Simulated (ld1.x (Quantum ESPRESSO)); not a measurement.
# Run report: Hg, pseudopotential generation

System: mercury (Hg, Z = 80), core [Xe] 4f14 5d10, reference valence 6s2 6p0, valence charge 2.
Method: TM potential, PBE, scalar-relativistic, made with ld1.x (Quantum ESPRESSO) 7.5.

**The input**
```
 &input
   title='Hg', zed=80., rel=1, dft='PBE', iswitch=3,
   config='[Xe] 4f14 5d10 6s2 6p0 6d-2',
   nld=3, rlderiv=3.80, eminld=-3.0, emaxld=5.0, deld=0.02
 /
 &inputp
   pseudotype=2, tm=.true., lloc=0,
   nlcc=.true., new_core_ps=.true.,
   file_pseudopw='Hg.UPF', file_wfcaegen='ae.wfc', file_wfcncgen='nc.wfc', file_beta='beta', file_chi='chi'
 /
3
6P  2  1   0.00   0.00  3.50  3.50  0.0
6D  3  2  -2.00   0.15  3.10  3.10  0.0
6S  1  0   2.00   0.00  1.95  1.95  0.0
 &test
   configts(1)='6s2 6p0'
 /
```

**Input of the test run**
```
 &input
   title='Hg', zed=80., rel=1, dft='PBE', iswitch=2,
   config='[Xe] 4f14 5d10 6s2 6p0 6d-2'
 /
 &test
   file_pseudo='Hg.UPF', nconf=6,
   configts(1)='6s2 6p0',
   configts(2)='6s1 6p0',
   configts(3)='6s1.5 6p0',
   configts(4)='6s1 6p1',
   configts(5)='6s0 6p1',
   configts(6)='6s0 6p2'
 /
```

Hardware: 1 CPU thread, shared host.

Run as:
```bash
ld1.x < Hg.in > Hg.out
```

**The program's output**
```
     Program LD1 v.7.5
     --------------------------- All-electron run ----------------------------

     Hg
     scalar relativistic calculation

     atomic number is 80.00
     dft =PBE   lsd =0 sic =0 latt =0  beta=0.20 tr2=1.0E-14
     Exchange-correlation= PBE
                           (   1   4   3   4   0   0   0)
     mesh =1279 r(mesh) =  98.78773 a.u. xmin = -7.00 dx = 0.01250
     1 Ry =  13.60569312 eV, c = 137.03599908

     n l     nl                  e(Ry)          e(Ha)          e(eV)
     1 0     1S 1( 2.00)     -6114.2189     -3057.1094    -83188.1858
     2 0     2S 1( 2.00)     -1083.6157      -541.8078    -14743.3425
     2 1     2P 1( 6.00)      -934.2430      -467.1215    -12711.0234
     3 0     3S 1( 2.00)      -257.1447      -128.5723     -3498.6314
     3 1     3P 1( 6.00)      -213.9981      -106.9990     -2911.5919
     4 0     4S 1( 2.00)       -56.5392       -28.2696      -769.2548
     4 1     4P 1( 6.00)       -42.3970       -21.1985      -576.8407
     3 2     3D 1(10.00)      -168.6586       -84.3293     -2294.7168
     5 0     5S 1( 2.00)        -8.6862        -4.3431      -118.1816
     5 1     5P 1( 6.00)        -4.8888        -2.4444       -66.5152
     4 2     4D 1(10.00)       -25.6322       -12.8161      -348.7442
     4 3     4F 1(14.00)        -7.0476        -3.5238       -95.8877
     5 2     5D 1(10.00)        -0.7247        -0.3624        -9.8601
     6 0     6S 1( 2.00)        -0.5010        -0.2505        -6.8165
     6 1     6P 1( 0.00)        -0.0769        -0.0384        -1.0459

     final scf error:  8.0E-15 reached in  36 iterations

     Etot =  -39245.432733 Ry,  -19622.716367 Ha, -533961.314250 eV

     Ekin =   44069.436886 Ry,   22034.718443 Ha,  599595.234369 eV
     Encl =  -97785.010459 Ry,  -48892.505229 Ha,-1330432.844334 eV
     Eh   =   15210.777881 Ry,    7605.388940 Ha,  206953.176010 eV
     Exc  =    -740.637041 Ry,    -370.318520 Ha,  -10076.880295 eV

     normalization and overlap integrals

     s(1S/1S) =  1.000000  <r> =   0.0166  <r2> =    0.0004  r(max) =   0.0102
     s(2S/2S) =  1.000000  <r> =   0.0699  <r2> =    0.0058  r(max) =   0.0589
     s(2P/2P) =  1.000000  <r> =   0.0633  <r2> =    0.0049  r(max) =   0.0488
     s(3S/3S) =  1.000000  <r> =   0.1806  <r2> =    0.0373  r(max) =   0.1662
     s(3P/3P) =  1.000000  <r> =   0.1821  <r2> =    0.0385  r(max) =   0.1662
     s(4S/4S) =  1.000000  <r> =   0.3992  <r2> =    0.1798  r(max) =   0.3746
     s(4P/4P) =  1.000000  <r> =   0.4254  <r2> =    0.2057  r(max) =   0.3938
     s(3D/3D) =  1.000000  <r> =   0.1650  <r2> =    0.0319  r(max) =   0.1361
     s(5S/5S) =  1.000000  <r> =   0.9014  <r2> =    0.9114  r(max) =   0.8232
     s(5P/5P) =  1.000000  <r> =   1.0396  <r2> =    1.2223  r(max) =   0.9328
     s(4D/4D) =  1.000000  <r> =   0.4489  <r2> =    0.2327  r(max) =   0.4037
     s(4F/4F) =  1.000000  <r> =   0.4825  <r2> =    0.2810  r(max) =   0.3653
     s(5D/5D) =  1.000000  <r> =   1.4992  <r2> =    2.6878  r(max) =   1.1682
     s(6S/6S) =  1.000000  <r> =   2.6974  <r2> =    8.3850  r(max) =   2.2100
     s(6P/6P) =  1.000000  <r> =   4.5917  <r2> =   25.5296  r(max) =   3.3383

     ------------------------ End of All-electron run ------------------------

     --------------------- Generating NC pseudopotential ---------------------

      Generating local pot.: lloc=0, matching radius rcloc =   1.9500

      Computing core charge for nlcc:

       r > 2.35 : true rho core
      Core charge pseudized with two Bessel functions
      Integrated core pseudo-charge :  10.20

      Wfc   6P  rcut= 3.466  Using Troullier-Martins method

      Wfc   6D  rcut= 3.136  Using Troullier-Martins method

     ------------------- End of pseudopotential generation -------------------

     --------------------------- All-electron run ----------------------------

     Hg
     scalar relativistic calculation

     atomic number is 80.00
     dft =PBE   lsd =0 sic =0 latt =0  beta=0.20 tr2=1.0E-14
     Exchange-correlation= PBE
                           (   1   4   3   4   0   0   0)
     mesh =1279 r(mesh) =  98.78773 a.u. xmin = -7.00 dx = 0.01250
     1 Ry =  13.60569312 eV, c = 137.03599908

     n l     nl                  e(Ry)          e(Ha)          e(eV)
     1 0     1S 1( 2.00)     -6114.2189     -3057.1094    -83188.1858
     2 0     2S 1( 2.00)     -1083.6157      -541.8078    -14743.3425
     2 1     2P 1( 6.00)      -934.2430      -467.1215    -12711.0234
     3 0     3S 1( 2.00)      -257.1447      -128.5723     -3498.6314
     3 1     3P 1( 6.00)      -213.9981      -106.9990     -2911.5919
     4 0     4S 1( 2.00)       -56.5392       -28.2696      -769.2548
     4 1     4P 1( 6.00)       -42.3970       -21.1985      -576.8407
     3 2     3D 1(10.00)      -168.6586       -84.3293     -2294.7168
     5 0     5S 1( 2.00)        -8.6862        -4.3431      -118.1816
     5 1     5P 1( 6.00)        -4.8888        -2.4444       -66.5152
     4 2     4D 1(10.00)       -25.6322       -12.8161      -348.7442
     4 3     4F 1(14.00)        -7.0476        -3.5238       -95.8877
     5 2     5D 1(10.00)        -0.7247        -0.3624        -9.8601
     6 0     6S 1( 2.00)        -0.5010        -0.2505        -6.8165
     6 1     6P 1( 0.00)        -0.0769        -0.0384        -1.0459

     final scf error:  8.0E-15 reached in  36 iterations

     Etot =  -39245.432733 Ry,  -19622.716367 Ha, -533961.314250 eV

     Ekin =   44069.436886 Ry,   22034.718443 Ha,  599595.234369 eV
     Encl =  -97785.010459 Ry,  -48892.505229 Ha,-1330432.844334 eV
     Eh   =   15210.777881 Ry,    7605.388940 Ha,  206953.176010 eV
     Exc  =    -740.637041 Ry,    -370.318520 Ha,  -10076.880295 eV

     normalization and overlap integrals

     s(1S/1S) =  1.000000  <r> =   0.0166  <r2> =    0.0004  r(max) =   0.0102
     s(2S/2S) =  1.000000  <r> =   0.0699  <r2> =    0.0058  r(max) =   0.0589
     s(2P/2P) =  1.000000  <r> =   0.0633  <r2> =    0.0049  r(max) =   0.0488
     s(3S/3S) =  1.000000  <r> =   0.1806  <r2> =    0.0373  r(max) =   0.1662
     s(3P/3P) =  1.000000  <r> =   0.1821  <r2> =    0.0385  r(max) =   0.1662
     s(4S/4S) =  1.000000  <r> =   0.3992  <r2> =    0.1798  r(max) =   0.3746
     s(4P/4P) =  1.000000  <r> =   0.4254  <r2> =    0.2057  r(max) =   0.3938
     s(3D/3D) =  1.000000  <r> =   0.1650  <r2> =    0.0319  r(max) =   0.1361
     s(5S/5S) =  1.000000  <r> =   0.9014  <r2> =    0.9114  r(max) =   0.8232
     s(5P/5P) =  1.000000  <r> =   1.0396  <r2> =    1.2223  r(max) =   0.9328
     s(4D/4D) =  1.000000  <r> =   0.4489  <r2> =    0.2327  r(max) =   0.4037
     s(4F/4F) =  1.000000  <r> =   0.4825  <r2> =    0.2810  r(max) =   0.3653
     s(5D/5D) =  1.000000  <r> =   1.4992  <r2> =    2.6878  r(max) =   1.1682
     s(6S/6S) =  1.000000  <r> =   2.6974  <r2> =    8.3850  r(max) =   2.2100
     s(6P/6P) =  1.000000  <r> =   4.5917  <r2> =   25.5296  r(max) =   3.3383

     ------------------------ End of All-electron run ------------------------

     Computing logarithmic derivative in   3.80662
     Computing logarithmic derivative in   3.80662
     Computing the partial wave expansion
       no projector for channel:   0
     R is outside the sphere for l=    1 j= 0.00
     R is outside the sphere for l=    2 j= 0.00

     ---------------------- Testing the pseudopotential ----------------------

     Hg
     scalar relativistic calculation

     atomic number is 80.00   valence charge is  2.00
     dft =PBE   lsd =0 sic =0 latt =0  beta=0.20 tr2=1.0E-14
     mesh =1279 r(mesh) =  98.78773 xmin = -7.00 dx = 0.01250

     n l     nl             e AE (Ry)        e PS (Ry)    De AE-PS (Ry)
     1 0     6S   1( 2.00)       -0.50100       -0.50100        0.00000
     2 1     6P   1( 0.00)       -0.07687       -0.07687        0.00000

     eps = 8.4E-16  iter =  9

     Etot =  -39245.432733 Ry,  -19622.716367 Ha, -533961.314250 eV
     Etotps =   -12.875018 Ry,      -6.437509 Ha,    -175.173546 eV

     Ekin =       0.766484 Ry,       0.383242 Ha,      10.428543 eV
     Encl =      -2.978957 Ry,      -1.489479 Ha,     -40.530780 eV
     Ehrt =       1.338474 Ry,       0.669237 Ha,      18.210862 eV
     Ecxc =     -12.001018 Ry,      -6.000509 Ha,    -163.282171 eV
     (Ecc =     -10.612618 Ry,      -5.306309 Ha,    -144.392017 eV)

     ---------------------- End of pseudopotential test ----------------------
```

**Output of the test run (extracts)**
```
     ---------------------- Testing the pseudopotential ----------------------

     Hg
     scalar relativistic calculation

     atomic number is 80.00   valence charge is  2.00
     dft =PBE   lsd =0 sic =0 latt =0  beta=0.20 tr2=1.0E-14
     mesh =1279 r(mesh) =  98.78773 xmin = -7.00 dx = 0.01250

     n l     nl             e AE (Ry)        e PS (Ry)    De AE-PS (Ry)
     1 0     6S   1( 2.00)       -0.50100       -0.50100        0.00000
     2 1     6P   1( 0.00)       -0.07687       -0.07687        0.00000

     eps = 8.4E-16  iter =  9

     Etot =  -39245.432733 Ry,  -19622.716367 Ha, -533961.314250 eV
     Etotps =   -12.875018 Ry,      -6.437509 Ha,    -175.173546 eV

     Ekin =       0.766484 Ry,       0.383242 Ha,      10.428543 eV
     Encl =      -2.978957 Ry,      -1.489479 Ha,     -40.530780 eV
     Ehrt =       1.338474 Ry,       0.669237 Ha,      18.210862 eV
     Ecxc =     -12.001018 Ry,      -6.000509 Ha,    -163.282171 eV
     (Ecc =     -10.612618 Ry,      -5.306309 Ha,    -144.392017 eV)

     ---------------------- End of pseudopotential test ----------------------

     ---------------------- Testing the pseudopotential ----------------------

     Hg
     scalar relativistic calculation

     atomic number is 80.00   valence charge is  2.00
     dft =PBE   lsd =0 sic =0 latt =0  beta=0.20 tr2=1.0E-14
     mesh =1279 r(mesh) =  98.78773 xmin = -7.00 dx = 0.01250

     n l     nl             e AE (Ry)        e PS (Ry)    De AE-PS (Ry)
     1 0     6S   1( 1.00)       -1.08135       -1.11887        0.03752  !
     2 1     6P   1( 0.00)       -0.54743       -0.56959        0.02217  !

     eps = 1.4E-17  iter =  7

     Etot =  -39244.647215 Ry,  -19622.323607 Ha, -533950.626722 eV
     Etotps =   -12.072261 Ry,      -6.036130 Ha,    -164.251472 eV
     dEtot_ae =       0.785519 Ry
     dEtot_ps =       0.802758 Ry,   Delta E=      -0.017239 Ry

     Ekin =       0.462925 Ry,       0.231462 Ha,       6.298413 eV
     Encl =      -1.538261 Ry,      -0.769130 Ha,     -20.929102 eV
     Ehrt =       0.362531 Ry,       0.181266 Ha,       4.932489 eV
     Ecxc =     -11.359456 Ry,      -5.679728 Ha,    -154.553273 eV
     (Ecc =     -10.612618 Ry,      -5.306309 Ha,    -144.392017 eV)

     ---------------------- End of pseudopotential test ----------------------

     ---------------------- Testing the pseudopotential ----------------------

     Hg
     scalar relativistic calculation

     atomic number is 80.00   valence charge is  2.00
     dft =PBE   lsd =0 sic =0 latt =0  beta=0.20 tr2=1.0E-14
     mesh =1279 r(mesh) =  98.78773 xmin = -7.00 dx = 0.01250

     n l     nl             e AE (Ry)        e PS (Ry)    De AE-PS (Ry)
     1 0     6S   1( 1.50)       -0.78314       -0.79918        0.01604  !
     2 1     6P   1( 0.00)       -0.29976       -0.30777        0.00801  !

     eps = 1.5E-15  iter =  9

     Etot =  -39245.112551 Ry,  -19622.556276 Ha, -533956.957947 eV
     Etotps =   -12.550953 Ry,      -6.275477 Ha,    -170.764421 eV
     dEtot_ae =       0.320182 Ry
     dEtot_ps =       0.324065 Ry,   Delta E=      -0.003882 Ry

     Ekin =       0.636289 Ry,       0.318144 Ha,       8.657152 eV
     Encl =      -2.277244 Ry,      -1.138622 Ha,     -30.983476 eV
     Ehrt =       0.786083 Ry,       0.393041 Ha,      10.695203 eV
     Ecxc =     -11.696082 Ry,      -5.848041 Ha,    -159.133299 eV
     (Ecc =     -10.612618 Ry,      -5.306309 Ha,    -144.392017 eV)

     ---------------------- End of pseudopotential test ----------------------

     ---------------------- Testing the pseudopotential ----------------------

     Hg
     scalar relativistic calculation

     atomic number is 80.00   valence charge is  2.00
     dft =PBE   lsd =0 sic =0 latt =0  beta=0.20 tr2=1.0E-14
     mesh =1279 r(mesh) =  98.78773 xmin = -7.00 dx = 0.01250

     n l     nl             e AE (Ry)        e PS (Ry)    De AE-PS (Ry)
     1 0     6S   1( 1.00)       -0.61674       -0.63089        0.01415  !
     2 1     6P   1( 1.00)       -0.15271       -0.15707        0.00436

     eps = 2.5E-15  iter = 16

     Etot =  -39244.988876 Ry,  -19622.494438 Ha, -533955.275259 eV
     Etotps =   -12.425857 Ry,      -6.212928 Ha,    -169.062395 eV
     dEtot_ae =       0.443858 Ry
     dEtot_ps =       0.449161 Ry,   Delta E=      -0.005304 Ry

     Ekin =       0.772294 Ry,       0.386147 Ha,      10.507591 eV
     Encl =      -2.641503 Ry,      -1.320752 Ha,     -35.939483 eV
     Ehrt =       1.096451 Ry,       0.548226 Ha,      14.917981 eV
     Ecxc =     -11.719103 Ry,      -5.859552 Ha,    -159.446523 eV
     (Ecc =     -10.612618 Ry,      -5.306309 Ha,    -144.392017 eV)
     Epseu=       0.066005 Ry,       0.033002 Ha,       0.898040 eV

     ---------------------- End of pseudopotential test ----------------------

     ---------------------- Testing the pseudopotential ----------------------

     Hg
     scalar relativistic calculation

     atomic number is 80.00   valence charge is  2.00
     dft =PBE   lsd =0 sic =0 latt =0  beta=0.20 tr2=1.0E-14
     mesh =1279 r(mesh) =  98.78773 xmin = -7.00 dx = 0.01250

     n l     nl             e AE (Ry)        e PS (Ry)    De AE-PS (Ry)
     1 0     6S   1( 0.00)       -1.17228       -1.22298        0.05070  !
     2 1     6P   1( 1.00)       -0.61591       -0.64455        0.02864  !

     eps = 4.7E-17  iter =  7

     Etot =  -39244.102581 Ry,  -19622.051290 Ha, -533943.216600 eV
     Etotps =   -11.508470 Ry,      -5.754235 Ha,    -156.580711 eV
     dEtot_ae =       1.330153 Ry
     dEtot_ps =       1.366548 Ry,   Delta E=      -0.036395 Ry

     Ekin =       0.531594 Ry,       0.265797 Ha,       7.232701 eV
     Encl =      -1.321513 Ry,      -0.660757 Ha,     -17.980104 eV
     Ehrt =       0.275525 Ry,       0.137762 Ha,       3.748705 eV
     Ecxc =     -11.106250 Ry,      -5.553125 Ha,    -151.108235 eV
     (Ecc =     -10.612618 Ry,      -5.306309 Ha,    -144.392017 eV)
     Epseu=       0.112175 Ry,       0.056088 Ha,       1.526221 eV

     ---------------------- End of pseudopotential test ----------------------

     ---------------------- Testing the pseudopotential ----------------------

     Hg
     scalar relativistic calculation

     atomic number is 80.00   valence charge is  2.00
     dft =PBE   lsd =0 sic =0 latt =0  beta=0.20 tr2=1.0E-14
     mesh =1279 r(mesh) =  98.78773 xmin = -7.00 dx = 0.01250

     n l     nl             e AE (Ry)        e PS (Ry)    De AE-PS (Ry)
     1 0     6S   1( 0.00)       -0.70677       -0.73197        0.02520  !
     2 1     6P   1( 2.00)       -0.21092       -0.21872        0.00780  !

     eps = 4.1E-15  iter = 10

     Etot =  -39244.508454 Ry,  -19622.254227 Ha, -533948.738793 eV
     Etotps =   -11.931590 Ry,      -5.965795 Ha,    -162.337552 eV
     dEtot_ae =       0.924279 Ry
     dEtot_ps =       0.943428 Ry,   Delta E=      -0.019149 Ry

     Ekin =       0.829301 Ry,       0.414650 Ha,      11.283213 eV
     Encl =      -2.405963 Ry,      -1.202982 Ha,     -32.734800 eV
     Ehrt =       0.965047 Ry,       0.482524 Ha,      13.130134 eV
     Ecxc =     -11.482452 Ry,      -5.741226 Ha,    -156.226714 eV
     (Ecc =     -10.612618 Ry,      -5.306309 Ha,    -144.392017 eV)
     Epseu=       0.162477 Ry,       0.081239 Ha,       2.210615 eV

     ---------------------- End of pseudopotential test ----------------------
```

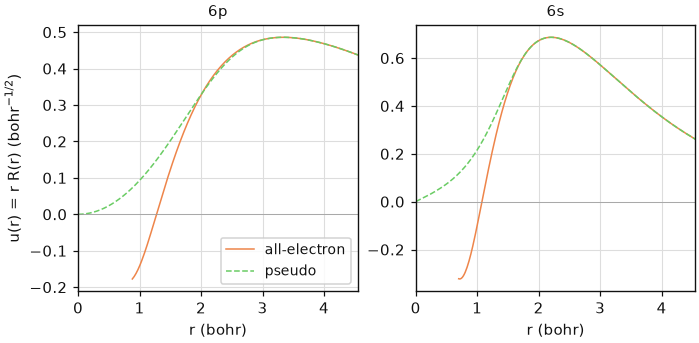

All-electron valence functions (solid) with their pseudo partners (dashed). The innermost oscillations of some all-electron curves aren't drawn. Reference configuration 6s2 6p0.

- Matching radii: 6p at 3.50 bohr; 6s at 1.95 bohr. The curves merge smoothly, so the plot gives these only roughly.
- Nodes of the pseudo-waves: 6p has no node; 6s has no node. The potential isn't sound: its ghost test gives ghost state below the valence levels: d at -38.5 eV.

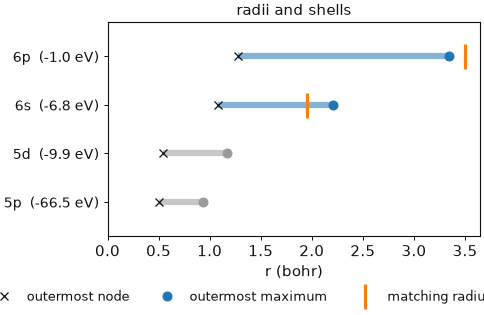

Outer shells of the all-electron reference atom: each bar runs from the outermost node (or the nucleus) to the outermost maximum of u(r); the tick is the radius chosen for the pseudo-wave. Shells without a tick have no pseudo-wave of their own. Levels, nodes and maxima are from ld1.x, scalar-relativistic.

- Radii against the shells: 6s: 1.95 bohr, between node and maximum; 6p: 3.50 bohr, outside the maximum.

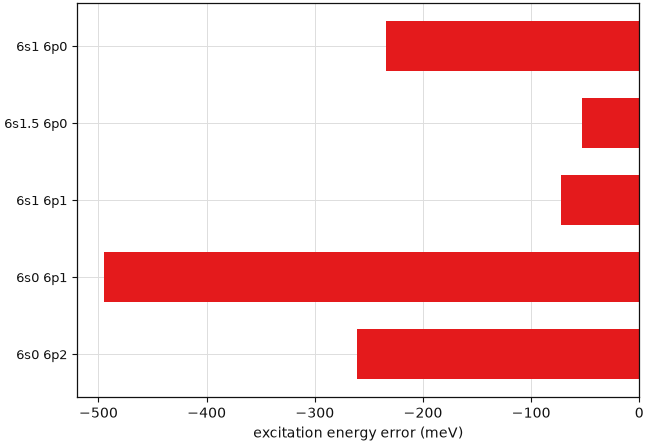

Errors, all-electron minus pseudo, of the energies of valence configurations relative to the unpolarised reference 6s2 6p0.

- Worst configuration: 6s0 6p1 (charge +1): the error is -495 meV on an all-electron energy of +18.10 eV relative to the reference, or 2.7 %.
- Configurations within 10 meV and within 50 meV: 0 and 0 of 5.

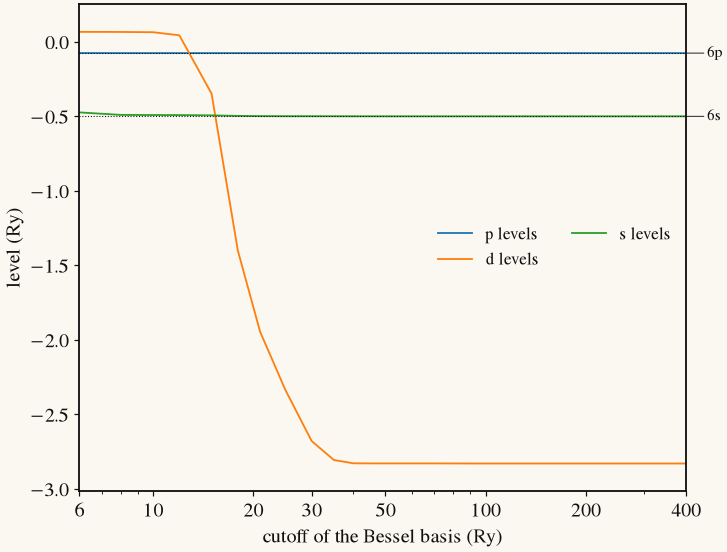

The pseudo-atom Hamiltonian at the reference potential is diagonalised in spherical Bessel functions (20 bohr box) up to the cutoff. Curves: the lowest levels of each channel that holds a bound state. Dotted lines: the all-electron valence levels.

- Ghost states: ghost state below the valence levels: d at -38.5 eV. A ghost is a state of the pseudo-atom that lies below a valence level of its channel, or is bound in a channel without one, and matches no all-electron valence level; bound levels above the valence ones can be real empty states. In Ry: d -2.83.
- All-electron valence levels: 6p: -0.08 Ry; 6s: -0.50 Ry.
- Onset of the ghost: the lowest d curve lies clearly below zero from about 15 Ry on and ends at -2.83 Ry.

**Summary**

- outcome: generated, with a ghost state
- cutoffs needed: 18 Ry and 35 Ry (the cutoffs, on a coarse ladder, from which the occupation-weighted sum of valence levels, in a spherical-Bessel basis at the reference potential, stays within 10 and 1 mRy of its value at 400 Ry); ghost states and empty shells don't enter this sum
- ghost test: ghost state below the valence levels: d at -38.5 eV (spherical-Bessel basis up to 400 Ry, 20 bohr box)
- largest excitation error: -495 meV (all-electron minus pseudo) for 6s0 6p1, out of 5 test configurations
- range over which the phases arctan(r u′/u) at the test radius agree within 0.05 rad (a looser test near the poles than one of phase shifts): s: up to about 1.0 Ry; p: up to about 1.6 Ry; d: not judged, the stored energies step over a narrow level
- wall time: 2.6 s

**Notes**

The potential has a bound ghost state, so it can't be used as it stands. An excitation error of 495 meV in its own tests makes this a poorly transferable potential.
